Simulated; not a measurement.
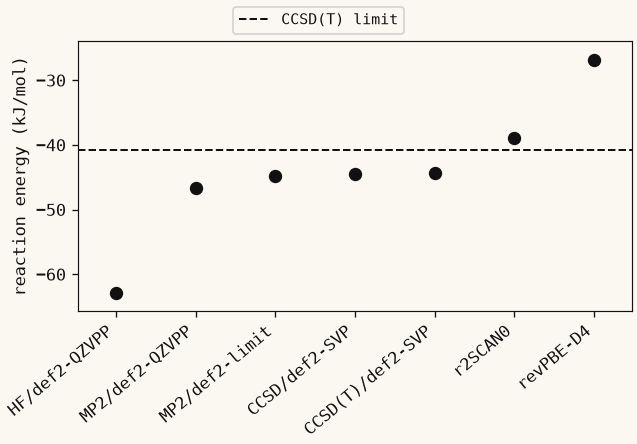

Electronic reaction energy of GaSiPH₆O (OP[SiH2][GaH2]) + SiH₄O₄ (O[Si](O)(O)O) → GaSiH₅O₄ (O[Si](O)(O)[O][GaH2]) + SiPH₅O (OP[SiH3]) (SMILES in brackets) at several levels (functionals in def2-TZVPP unless a basis is named), isolated molecules at PBE0-D4 triple-zeta geometries, minima by their frequencies, no zero-point or thermal terms. The line is frozen-core CCSD(T) at the basis limit (MP2 extrapolated from triple and quadruple zeta, plus CCSD(T) less MP2 in a smaller set). No dispersion term is added to r2SCAN0. The distance of MP2/def2-QZVPP, CCSD/def2-SVP and CCSD(T)/def2-SVP to the limit includes basis error.

What range do the values span, the line included?

From −62.9 kJ/mol (HF/def2-QZVPP) to −26.9 kJ/mol (revPBE-D4).

Which level comes closest to the line (CCSD(T) limit), and which misses most?

Closest r2SCAN0 (−39.0 kJ/mol), against −40.8 kJ/mol; farthest HF/def2-QZVPP (−62.9 kJ/mol).

Caveats: no scalar relativity up to krypton; outer-core shells are correlated without core-valence functions, which makes the correlated values less sure; one conformer of each flexible molecule.
